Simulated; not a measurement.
# I on Ni(111): change of the work function, part 2 of 4

How does one ordered layer of I (fcc site) change the work function of Ni(111), and what dipole does each adsorbate carry?

Plane-wave DFT, PBE, built-in PAW (the session's first sound run).

So far: The starting structure; The clean slab.

## Step 2: The clean slab (continued)

Site moment by atom:

```csv
atom,site moment (μB)
Ni1,0.700
Ni2,0.706
Ni3,0.707
Ni4,0.702
```

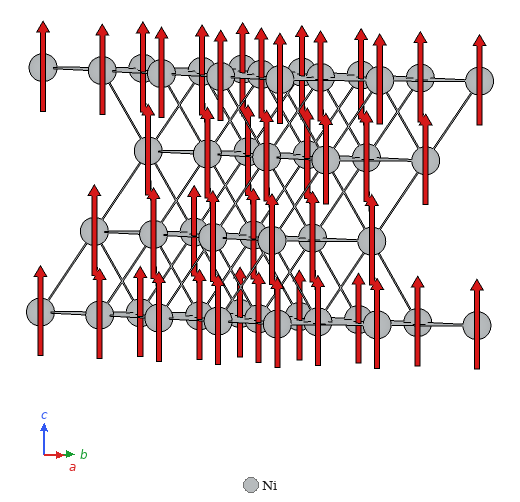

Site moment as arrows, the longest 0.707 μB. Up and down stand for the sign. Arrows give size and sign along the axis of quantisation, drawn up and down the page. 4×2×1 cells are drawn. Some periodic images of atoms are drawn too.

The relaxation took 3 steps and lowered the energy by 0.0020 eV; the largest force on the free atoms ends at 0.0023 eV/Å.

The work function of the upper face is 5.07 eV.

## Step 3: Adsorbate added

System of this step: Ni16I (I/Ni(111)). The cell holds 17 atoms: 16 Ni and 1 I. Its edges and angles: a = 4.978 Å, b = 4.978 Å, c = 26.422 Å, α = 90.0°, β = 90.0°, γ = 60.0°. Vacuum lies along c.

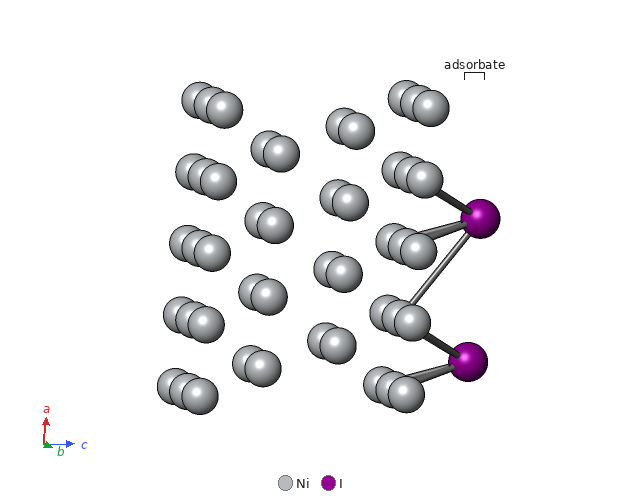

The cell of this step (nickel light grey, iodine purple). Bonds to atoms that aren't drawn are left out. 2×1×1 cells are drawn. Some periodic images of atoms are drawn too.

The clean slab as it ended is repeated in the plane and the adsorbate is set on one face; the cell's size fixes the coverage, and the k-mesh shrinks with it to keep the sampling density about even. Adsorbate and upper layers relax, since the dipole depends on the height.

Contents of input.yaml:

```yaml
crystal:
  lattice:
    - [4.9780317395, 0.0, 0.0]
    - [2.4890158698, 4.3111019473, 0.0]
    - [0.0, 0.0, 26.422477619]
  atoms:
    - { symbol: Ni, position: [0.0, 0.0, 0.3406190793], spin: 0.7 }
    - { symbol: Ni, position: [0.1666666667, 0.1666666667, 0.4175336282], spin: 0.71 }
    - { symbol: Ni, position: [0.3333333333, 0.3333333333, 0.4942002125], spin: 0.71 }
    - { symbol: Ni, position: [0.0, 0.0, 0.570133493], spin: 0.7 }
    - { symbol: Ni, position: [0.0, 0.5, 0.3406190793], spin: 0.7 }
    - { symbol: Ni, position: [0.1666666667, 0.6666666667, 0.4175336282], spin: 0.71 }
    - { symbol: Ni, position: [0.3333333333, 0.8333333333, 0.4942002125], spin: 0.71 }
    - { symbol: Ni, position: [0.0, 0.5, 0.570133493], spin: 0.7 }
    - { symbol: Ni, position: [0.5, 0.0, 0.3406190793], spin: 0.7 }
    - { symbol: Ni, position: [0.6666666667, 0.1666666667, 0.4175336282], spin: 0.71 }
    - { symbol: Ni, position: [0.8333333333, 0.3333333333, 0.4942002125], spin: 0.71 }
    - { symbol: Ni, position: [0.5, 0.0, 0.570133493], spin: 0.7 }
    - { symbol: Ni, position: [0.5, 0.5, 0.3406190793], spin: 0.7 }
    - { symbol: Ni, position: [0.6666666667, 0.6666666667, 0.4175336282], spin: 0.71 }
    - { symbol: Ni, position: [0.8333333333, 0.8333333333, 0.4942002125], spin: 0.71 }
    - { symbol: Ni, position: [0.5, 0.5, 0.570133493], spin: 0.7 }
    - { symbol: I, position: [0.1666666667, 0.1666666667, 0.6593809207] }
magnetization:
  spin_polarized: true
kpoints:
  mp_grid: { grid: [7, 7, 1] }
hamiltonian:
  xc: pbe
scf:
  occupations: { method: fermi_dirac, width: 0.1 }
  convergence: { dr2_threshold: 1.0e-08 }
efield:
  axis: 3
  dipole_correction: true
  ramp_position: 0.97
  ramp_width: 0.06
relax:
  f_tol: 0.02
  max_steps: 60
  constraints: [{ sites: [0, 1, 4, 5, 8, 9, 12, 13] }]
output:
  bader: true
  dos: { projected: true, e_range: [-8, 4] }
  write_potential: true
  write_density: true
  volumetric_format: npy
  elf: true
```

Command:

```
dft run input.yaml --threads 8 --pin off --max-ram 12288MiB --backend cpu --events-out ev --progress --plain --runs-dir out
```

Numbers of over 12 decimals in the logs are rounded to 6 here.

The program printed:

```text
[...]
Crystal: 17 atoms, lattice volume = 567.048 Å³
Basis set: ecut = 420 eV, 11123 PW (Γ), exchange–correlation on 72×72×360 points (8 copies of the dense FFT grid, shifted against one another)
Bands: 190, of which v1, the nominal top of the filled ones, is band 153 counted from 1 (152 counted from 0)
Symmetry: 6 space group operations
k-points: 8 of 49 (time reversal used)
[...]
Starting moments: Σ|m| = 11.28 μB on 16 of 17 sites
[...]
SCF iter   1: F=—  HF=-100929.436780 eV  |F-HF|=—  |Δ(HF+E_count)|=         —  Δρ=2.43e-2 (↑1.23e-2 ↓2.43e-2)  dr2=3.74e1  dr2_m=7.42e-1  M=11.607 μB ∫|m|=12.204 μB  β_m=1.00  ethr=3.10e-3  p=-0.000 e·Å  D=-3.13e-7 V/Å  ΔV_dip=0.00 eV  dr2_dipole=7.37e0  V_vac-E_F(+/−)=7.05/7.05 eV  ⟨swp⟩=9.4  Hψ=15101  notcnv=0  defer=227
[...]
SCF iter  19: F=-100945.171074 eV  HF=-100945.171074 eV  |F-HF|=2.49e-9  |Δ(HF+E_count)|=   1.60e-9  Δρ=4.94e-7 (↑2.17e-7 ↓4.94e-7)  dr2=2.89e-9  dr2_m=1.28e-10  M=10.600 μB ∫|m|=12.174 μB  ethr=1.00e-12  p=0.038 e·Å  D=1.20e-2 V/Å  ΔV_dip=-0.32 eV  dr2_dipole=4.17e-10  V_vac-E_F(+/−)=4.76/5.08 eV  ⟨swp⟩=13.8  Hψ=22077  notcnv=0
SCF 1 converged in 19 iterations: F = -100945.171074 eV  dr2 = 2.89e-9
[...]
relax step   1: F+E_penalty+E_count = -100945.17107448 eV  Δ(F+E_penalty+E_count) = +0.000e0 eV  max|allowed force component| = 1.021e0 eV/Å  Δτ_max = 0.0000 Å  (19 SCF iters, accepted)
[...]
SCF iter  15: F=-100945.296646 eV  HF=-100945.296646 eV  |F-HF|=2.20e-9  |Δ(HF+E_count)|=   2.98e-9  Δρ=6.16e-7 (↑1.94e-7 ↓6.16e-7)  dr2=2.10e-9  dr2_m=6.40e-10  M=10.393 μB ∫|m|=11.947 μB  ethr=2.01e-12  p=0.080 e·Å  D=2.54e-2 V/Å  ΔV_dip=-0.67 eV  dr2_dipole=9.64e-11  V_vac-E_F(+/−)=4.40/5.07 eV  ⟨swp⟩=11.0  Hψ=21706  notcnv=0
SCF 2 converged in 15 iterations: F = -100945.296646 eV  dr2 = 2.10e-9
relax step   2: F+E_penalty+E_count = -100945.29664552 eV  Δ(F+E_penalty+E_count) = -1.256e-1 eV  max|allowed force component| = 2.102e-1 eV/Å  Δτ_max = 0.1817 Å  (15 SCF iters, accepted)
SCF iter   1: F=—  HF=-100945.311450 eV  |F-HF|=—  |Δ(HF+E_count)|=         —  Δρ=8.45e-4 (↑6.94e-4 ↓8.45e-4)  dr2=1.73e-2  dr2_m=1.07e-3  M=10.355 μB ∫|m|=11.910 μB  β_m=1.00  ethr=7.84e-5  p=0.080 e·Å  D=2.54e-2 V/Å  ΔV_dip=-0.67 eV  dr2_dipole=5.40e-3  V_vac-E_F(+/−)=4.39/5.06 eV  ⟨swp⟩=3.4  Hψ=5632  notcnv=0  defer=306
[...]
SCF iter  13: F=-100945.309132 eV  HF=-100945.309132 eV  |F-HF|=2.91e-9  |Δ(HF+E_count)|=   5.43e-9  Δρ=6.49e-7 (↑2.80e-7 ↓6.49e-7)  dr2=5.19e-9  dr2_m=2.37e-10  M=10.344 μB ∫|m|=11.895 μB  ethr=1.00e-12  p=0.087 e·Å  D=2.79e-2 V/Å  ΔV_dip=-0.74 eV  dr2_dipole=1.98e-10  V_vac-E_F(+/−)=4.34/5.07 eV  ⟨swp⟩=11.1  Hψ=20729  notcnv=0
SCF 3 converged in 13 iterations: F = -100945.309132 eV  dr2 = 5.19e-9
relax step   3: F+E_penalty+E_count = -100945.30913194 eV  Δ(F+E_penalty+E_count) = -1.249e-2 eV  max|allowed force component| = 1.289e-1 eV/Å  Δτ_max = 0.0358 Å  (13 SCF iters, accepted)
[...]
relax step   4: F+E_penalty+E_count = -100945.31258814 eV  Δ(F+E_penalty+E_count) = -3.456e-3 eV  max|allowed force component| = 2.075e-2 eV/Å  Δτ_max = 0.0124 Å  (13 SCF iters, accepted)
SCF iter   1: F=—  HF=-100945.312998 eV  |F-HF|=—  |Δ(HF+E_count)|=         —  Δρ=1.75e-4 (↑1.32e-4 ↓1.75e-4)  dr2=2.27e-4  dr2_m=4.21e-5  M=10.360 μB ∫|m|=11.913 μB  β_m=1.00  ethr=1.60e-6  p=0.085 e·Å  D=2.73e-2 V/Å  ΔV_dip=-0.72 eV  dr2_dipole=8.52e-6  V_vac-E_F(+/−)=4.35/5.07 eV  ⟨swp⟩=2.1  Hψ=5336  notcnv=0  defer=296
[...]
SCF iter  10: F=-100945.312748 eV  HF=-100945.312748 eV  |F-HF|=4.76e-9  |Δ(HF+E_count)|=   4.12e-9  Δρ=6.31e-7 (↑2.74e-7 ↓6.31e-7)  dr2=5.68e-9  dr2_m=6.19e-10  M=10.360 μB ∫|m|=11.913 μB  ethr=1.20e-12  p=0.085 e·Å  D=2.71e-2 V/Å  ΔV_dip=-0.72 eV  dr2_dipole=1.21e-9  V_vac-E_F(+/−)=4.36/5.07 eV  ⟨swp⟩=9.2  Hψ=21599  notcnv=0
SCF 5 converged in 10 iterations: F = -100945.312748 eV  dr2 = 5.68e-9
relax step   5: F+E_penalty+E_count = -100945.31274771 eV  Δ(F+E_penalty+E_count) = -1.596e-4 eV  max|allowed force component| = 3.696e-3 eV/Å  Δτ_max = 0.0049 Å  (10 SCF iters, accepted)
NSCF: frozen V_eff on 8 k-points
[...]
SCF converged after 10 iterations
Magnetization: 10.3598 μB (157.6799 up, 147.3201 down)
Absolute magnetization: 11.9260 μB (∫|ρ↑−ρ↓|, with the PAW one-centre terms)
[...]
Per-site moments (μB) at R_I (Å): [(0.700952, 1.026719), (0.700332, 1.021247), (0.707234, 1.007638), (0.635267, 1.008743), (0.700952, 1.026719), (0.702250, 1.022093), (0.707234, 1.007638), (0.635267, 1.008743), (0.700952, 1.026719), (0.702250, 1.022093), (0.707234, 1.007638), (0.635267, 1.008743), (0.705831, 1.026719), (0.702250, 1.022093), (0.590776, 1.008743), (0.707619, 1.007638), (0.040498, 1.065042)]
Free energy (F): -100945.312748 eV
[...]
Internal energy: -100944.378875 eV  (E = F + TS)
E sigma→0 (E₀):  -100944.845811 eV
Entropy (-TS):   -0.933873 eV (-54.934 meV/atom)
Fermi energy:    3.155449 eV
Dipole field:    D = 0.027177 V/Å  (p = 0.085166 e·Å, saw-weighted, corrected)
Work function:   Φ+ = 4.3563 eV   Φ− = 5.0744 eV
[...]
--- Forces (eV/Å), atoms counted from 1 ---
  atom   1  Ni    -0.00520127    -0.00300296     0.14709632
  atom   2  Ni     0.00000000    -0.00000000    -0.14182476
  atom   3  Ni     0.00320105     0.00184813     0.00057023
  atom   4  Ni    -0.00070050    -0.00040443     0.00083306
  atom   5  Ni     0.00000000     0.00600591     0.14709632
  atom   6  Ni    -0.03118513     0.01800474    -0.14106711
  atom   7  Ni    -0.00000000    -0.00369625     0.00057023
  atom   8  Ni     0.00000000     0.00080886     0.00083306
  atom   9  Ni     0.00520127    -0.00300296     0.14709632
  atom  10  Ni    -0.00000000    -0.03600948    -0.14106711
  atom  11  Ni    -0.00320105     0.00184813     0.00057023
  atom  12  Ni     0.00070050    -0.00040443     0.00083306
  atom  13  Ni     0.00000000    -0.00000000     0.12355266
  atom  14  Ni     0.03118513     0.01800474    -0.14106711
  atom  15  Ni     0.00000000    -0.00000000    -0.00331699
  atom  16  Ni    -0.00000000     0.00000000    -0.00106634
  atom  17  I     -0.00000000     0.00000000     0.00032018
  max |Σ_I F_I| component: 3.78e-5 eV/Å
--- Band table (eV; the first three rows and the last of 16) ---
  k-point 0 ↑: bands = [... 149 lower, 2.6112, 2.7037, 2.7264, 2.7264, 2.7428, 2.7428, 2.7463, 2.9285, ... 33 higher]
  k-point 1 ↑: bands = [... 149 lower, 2.5827, 2.5915, 2.5985, 2.6398, 2.6486, 2.6658, 2.6696, 3.0172, ... 33 higher]
  k-point 2 ↑: bands = [... 149 lower, 2.4761, 2.5201, 2.5238, 2.5544, 2.5754, 2.5759, 2.6278, 2.6475, ... 33 higher]
  k-point 7 ↓: bands = [... 149 lower, 3.1777, 3.2023, 3.2327, 3.2439, 3.2745, 3.2848, 3.3045, 3.3146, ... 33 higher]
--- Relaxed structure (5 steps of the walk, 5 accepted, 0 SCFs on fresh bases) ---
  F+E_penalty+E_count = -100945.31274771 eV   max|allowed force component| = 3.696e-3 eV/Å
  atoms:
    - { symbol: Ni, position: [-1.795949010449182e-17, -1.795949010449182e-17, 0.3406190793] }
    - { symbol: Ni, position: [0.166667, 0.166667, 0.4175336282] }
    - { symbol: Ni, position: [0.333060, 0.333060, 0.493896] }
    - { symbol: Ni, position: [-0.00243699, -0.00243699, 0.571013] }
    - { symbol: Ni, position: [-5.551115123125783e-17, 0.500000, 0.3406190793] }
    - { symbol: Ni, position: [0.166667, 0.666667, 0.4175336282] }
    - { symbol: Ni, position: [0.333060, 0.833880, 0.493896] }
    - { symbol: Ni, position: [-0.00243699, 0.504874, 0.571013] }
    - { symbol: Ni, position: [0.500000, -1.7959490104895715e-17, 0.3406190793] }
    - { symbol: Ni, position: [0.666667, 0.166667, 0.4175336282] }
    - { symbol: Ni, position: [0.833880, 0.333060, 0.493896] }
    - { symbol: Ni, position: [0.504874, -0.00243699, 0.571013] }
    - { symbol: Ni, position: [0.500000, 0.500000, 0.3406190793] }
    - { symbol: Ni, position: [0.666667, 0.666667, 0.4175336282] }
    - { symbol: Ni, position: [0.833333, 0.833333, 0.495556] }
    - { symbol: Ni, position: [0.500000, 0.500000, 0.568591] }
    - { symbol: I, position: [0.166667, 0.166667, 0.651657] }
--- Bader charges: 17 sites ---
  site symbol  charge [e]  shift [e]    m [muB]
     0     Ni     -0.0268     0.0001     0.6568
     1     Ni      0.0238     0.0001     0.6601
     2     Ni      0.0248     0.0001     0.6686
     3     Ni      0.0315     0.0009     0.5931
     4     Ni     -0.0268     0.0001     0.6568
     5     Ni      0.0264     0.0001     0.6621
     6     Ni      0.0247     0.0001     0.6686
     7     Ni      0.0315     0.0009     0.5931
     8     Ni     -0.0268     0.0001     0.6568
     9     Ni      0.0264     0.0001     0.6621
    10     Ni      0.0248     0.0001     0.6686
    11     Ni      0.0315     0.0009     0.5931
    12     Ni     -0.0254     0.0001     0.6605
    13     Ni      0.0264     0.0001     0.6621
    14     Ni     -0.0018     0.0001     0.5549
    15     Ni      0.0327     0.0000     0.6697
    16      I     -0.1970     0.0028     0.0729
  estimated error of the sums over rays = 4.1e-4 e
```

Run time: 4.9 min. Hardware: 8 threads of Intel Xeon Platinum 8259CL at 2.50GHz (Skylake/Cascade Lake), shared host; peak memory 5.1 GiB; 35 min of CPU time.

Step by step:

```csv
step,energy less that of the first step (eV),largest force component (eV/Å)
1,0.0000,1.0208
2,-0.1256,0.2102
3,-0.1381,0.1289
4,-0.1415,0.0208
5,-0.1417,0.0037
```

The run keeps the 6 symmetry operations that it works with, so distortions that break them were not tested.

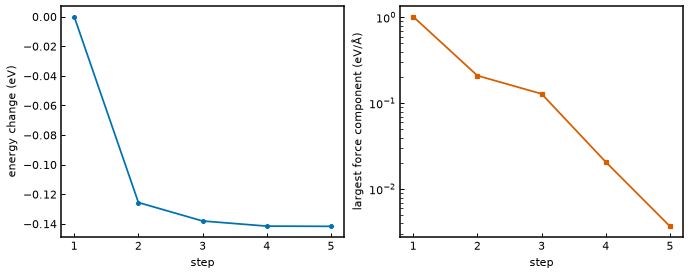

Energy and largest force along the relaxation.

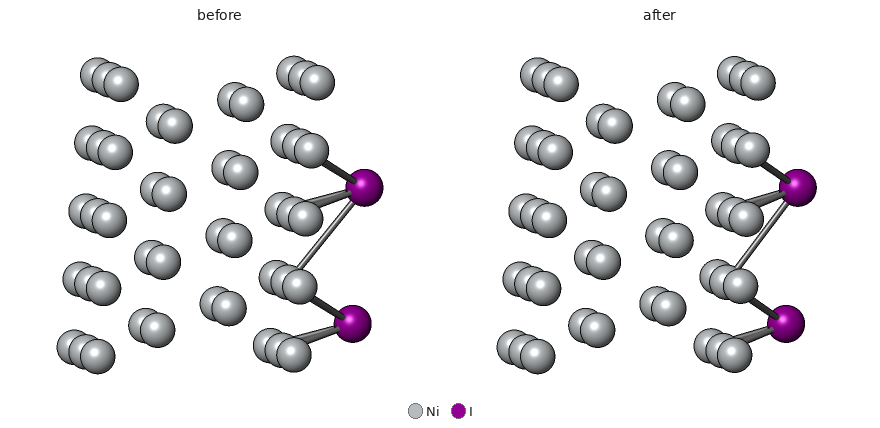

The structure before and after the relaxation, drawn at the same scale. Bonds to atoms that aren't drawn are left out.

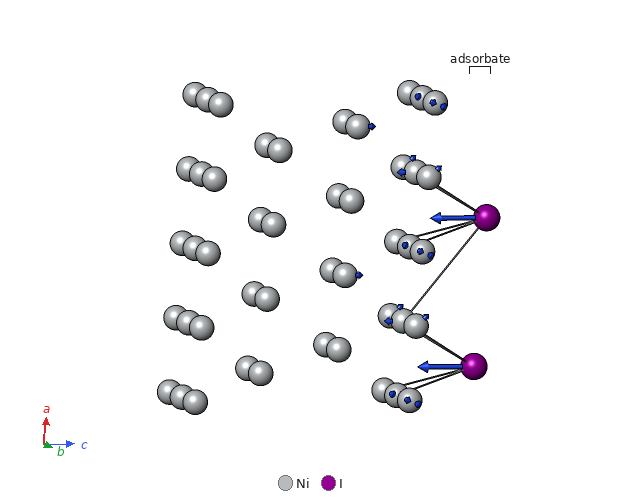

Displacements in the relaxation, exaggerated; the longest in the cell stands for 0.20 Å. Bonds to atoms that aren't drawn are left out. 2×1×1 cells are drawn. Some periodic images of atoms are drawn too.

The atoms that moved most (Å):

```csv
atom,dx,dy,dz,length
I17,0.000,0.000,-0.204,0.204
Ni16,0.000,0.000,-0.041,0.041
Ni15,0.000,0.000,0.036,0.036
Ni4,-0.018,-0.011,0.023,0.031
Ni12,0.018,-0.011,0.023,0.031
Ni8,0.000,0.021,0.023,0.031
Ni3,-0.002,-0.001,-0.008,0.008
Ni11,0.002,-0.001,-0.008,0.008
```

Numbers from this step:

```
energy at zero smearing        : -100944.8458 eV
total moment                   : 10.36 μB
work function, upper face      : 4.356 eV
work function, lower face      : 5.074 eV
dipole along the normal        : 0.08517 e·Å
step between the vacuum levels : -0.7181 eV
```

Running mean over 2.032 Å of the planar mean; the ramp of the sawtooth is left out. Table of electron's electrostatic potential energy less the Fermi level by z:

```csv
z (Å),electron's electrostatic potential energy less the Fermi level (eV)
4,5.07
6,5.02
8,-3.19
10,-10.3
12,-10.4
14,-10.6
16,-5.94
18,1.82
20,4.32
22,4.36
```

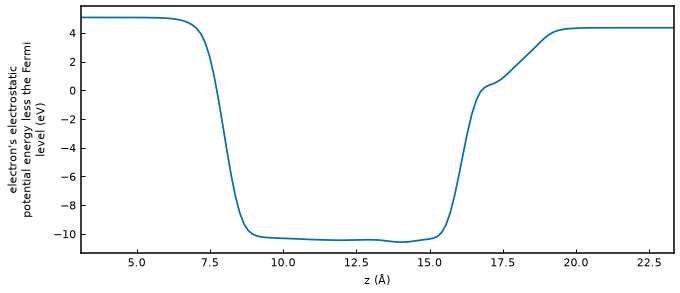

Electron's electrostatic potential energy less the Fermi level against z.

The density of states has structure finer than the step of the table below, so its rows give means over 0.5 eV, whole bins alone (the curve runs from -8 to 1.98 eV). Peaks (eV: height): total -2.14: 59.0, -2.08: 60.8, -1.62: 75.7, -1.53: 63.6, -0.93: 62.4, -0.69: 75.9, -0.63: 79.8; up -3.31: 36.1, -2.08: 42.3, -1.62: 38.1, -0.96: 35.8, -0.81: 36.7, -0.69: 52.0, -0.63: 53.9; down -1.62: 37.7, -1.50: 39.4, -1.44: 31.5, -1.26: 29.7, -0.99: 34.9, -0.93: 35.1, 0.09: 42.7.

The density of states by energy, zero at the Fermi level; means over each step; values in states/eV a cell:

```csv
energy (eV),total,up,down
-7.5,1.05,0.515,0.534
-7.0,2.13,1.05,1.08
-6.5,2.56,1.26,1.31
-6.0,1.78,0.854,0.924
-5.5,4.88,2.39,2.49
-5.0,6.11,3.51,2.60
-4.5,11.4,7.62,3.83
-4.0,20.8,13.1,7.68
-3.5,25.6,14.3,11.3
-3.0,25.5,12.5,13.1
-2.5,36.9,23.3,13.7
-2.0,39.8,21.9,18.0
-1.5,47.5,20.7,26.8
-1.0,45.0,27.3,17.7
-0.5,42.0,20.3,21.7
0.0,28.6,2.62,26.0
0.5,9.68,2.69,6.99
1.0,6.10,2.45,3.66
1.5,5.36,2.80,2.57
```

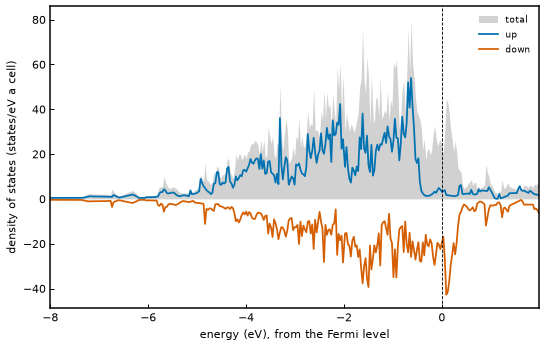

Density of states against energy. Down spins are drawn negative.

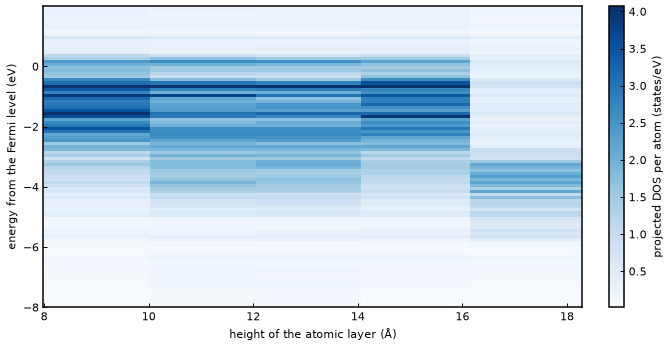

Projected DOS per atom over height of the atomic layer and energy from the Fermi level. Layers: Ni4 Ni4 Ni4 Ni4 I from below.

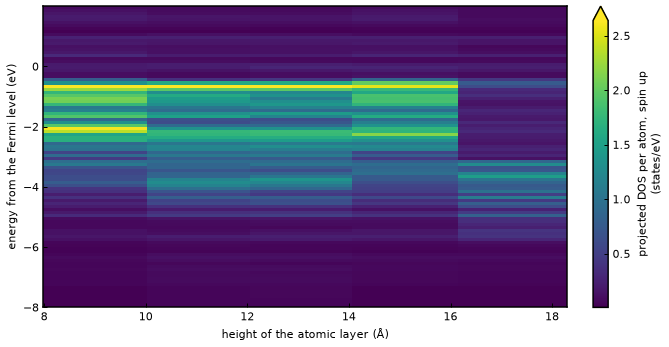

Projected DOS per atom, spin up over height of the atomic layer and energy from the Fermi level. Layers: Ni4 Ni4 Ni4 Ni4 I from below.

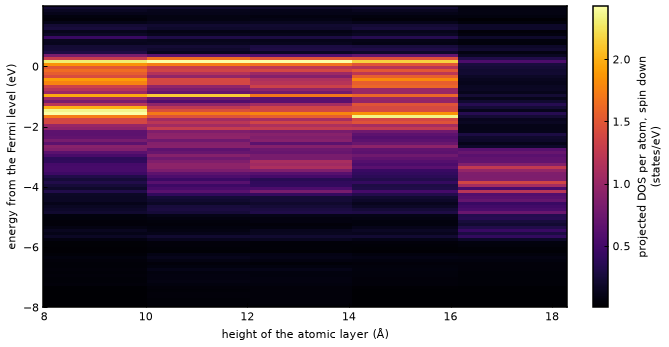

Projected DOS per atom, spin down over height of the atomic layer and energy from the Fermi level. Layers: Ni4 Ni4 Ni4 Ni4 I from below.

Site moment by atom:

```csv
atom,site moment (μB)
Ni1,0.701
Ni2,0.700
Ni3,0.707
Ni4,0.635
Ni5,0.701
Ni6,0.702
Ni7,0.707
Ni8,0.635
Ni9,0.701
Ni10,0.702
Ni11,0.707
Ni12,0.635
Ni13,0.706
Ni14,0.702
Ni15,0.591
Ni16,0.708
I17,0.040
```

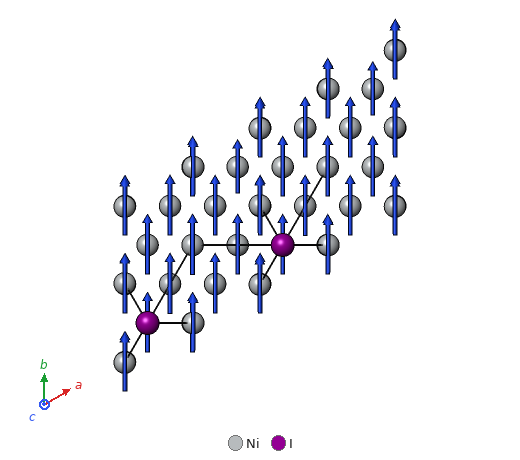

Site moment as arrows, the longest 0.708 μB. Up and down stand for the sign. Arrows give size and sign along the axis of quantisation, drawn up and down the page. Bonds to atoms that aren't drawn are left out. 2×1×1 cells are drawn. Some periodic images of atoms are drawn too.

(Continued in part 3 of 4.)

[Logs are printed without paths, hosts, clocks, repeated set-up lines and the standing remarks that a program may print on its own settings, such as how far it seeks lower states.]

[Hosts, paths, dates, database ids (printed as entryN), source tags and the programs' standing remarks are cut or masked in the printed files.]

[Maps of the electrostatic potential energy from the program leave out the sawtooth potential of an applied field or a dipole correction, so their vacuum need not be flat; planar profiles and work functions include it.]
